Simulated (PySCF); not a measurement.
## AlH2Br: a changed input and its effect

System: AlH2Br.
Method of run 1: RKS PBE-D4/def2-TZVPP, density fitting (PySCF 2.14.0).

The geometry comes from this level: PBE0-D4/def2-TZVP. Text and figures count atoms from 1; the logs count them from 0 in places.

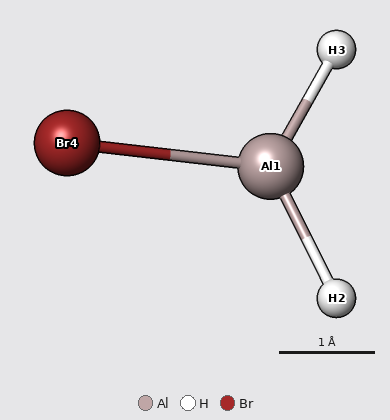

**Figure 1.** The structure (ball-and-stick view, seen at a tilt; atoms are numbered from 1 in the order of the input). Sticks mark near contacts. Bond lengths as drawn: Al–Br 2.26 Å and Al–H 1.58 Å.

**Input, run 1**
```python
import json, numpy as np
from pyscf import gto, scf, dft, mp, cc
EV, BOHR = 27.211386245988, 0.529177210903
mol = gto.M(atom="""
Al -0.833674 -0.457190 -0.125291
H -0.420300 -1.709278 -0.987881
H -1.728504 0.734516 -0.637066
Br -0.088518 -0.363837 2.002468
""", basis="def2-tzvpp", charge=0, spin=0, max_memory=7225, verbose=0)
def mean_field(mol, dm=None):
    mf = dft.RKS(mol, xc="pbe").density_fit()
    mf.conv_tol = 1e-9; mf.grids.level = 4
    mf.kernel(dm0=dm)
    if not mf.converged: mf = mf.newton().run(mf.mo_coeff, mf.mo_occ)
    assert mf.converged
    return mf
def d4(mol):
    from pyscf.dispersion.dftd4 import DFTD4Dispersion
    real = gto.M(atom=[(mol.atom_pure_symbol(i), mol.atom_coord(i)) for i in range(4)], unit='B', charge=mol.charge, spin=None, basis='def2-svp', verbose=0)
    r = DFTD4Dispersion(real, xc="pbe", atm=True).get_dispersion(grad=True); return r["energy"], r["gradient"]
def energy_and_gradient(mol, dm=None):
    mf = mean_field(mol, dm); e, g = d4(mol)
    return mf, (mf.e_tot + e) * EV, (mf.nuc_grad_method().kernel()[:4] + g) * EV / BOHR
out = {}
mf = mean_field(mol); e = d4(mol)[0]
out.update(energy=(mf.e_tot + e) * EV, converged=True, dispersion=e * EV)
out['s2'] = mf.spin_square()[0]; out['nelec'] = mol.nelec
print(f"Total energy {out['energy']:.6f} eV, <S^2> {out['s2']:.4f}")
json.dump(out, open("out.json", "w"), default=float)
```

Launched with:
```bash
OMP_NUM_THREADS=4 python run.py
```

Hardware: 4 threads of INTEL XEON PLATINUM @ 2.10GHz, 23 GiB of memory available, shared host.

**Output (run 1)**
```
Total energy -76662.954398 eV, <S^2> 0.0000
```

For run 2 the input was changed thus:
```diff
-    mf = dft.RKS(mol, xc="pbe").density_fit()
+    mf = dft.RKS(mol, xc="pbe0").density_fit()
-    r = DFTD4Dispersion(real, xc="pbe", atm=True).get_dispersion(grad=True); return r["energy"], r["gradient"]
+    r = DFTD4Dispersion(real, xc="pbe0", atm=True).get_dispersion(grad=True); return r["energy"], r["gradient"]
```

What does this change do to the results?

The total energies belong to different models, so their difference says nothing on which is more stable or more accurate. The functional changes from PBE to PBE0.

**Output (run 2)**
```
Total energy -76666.119005 eV, <S^2> 0.0000
```

**The two runs side by side**

```tsv
quantity	run 1	run 2
outcome	converged	converged
total energy (hartree)	−2817.311610	−2817.427907
basis functions	118	118
wall time (shared host)	2.8 s	2.4 s
```

Hardware used for the timed runs behind this: 4 threads of Intel Xeon Platinum 8581C. The machines were shared with other jobs.
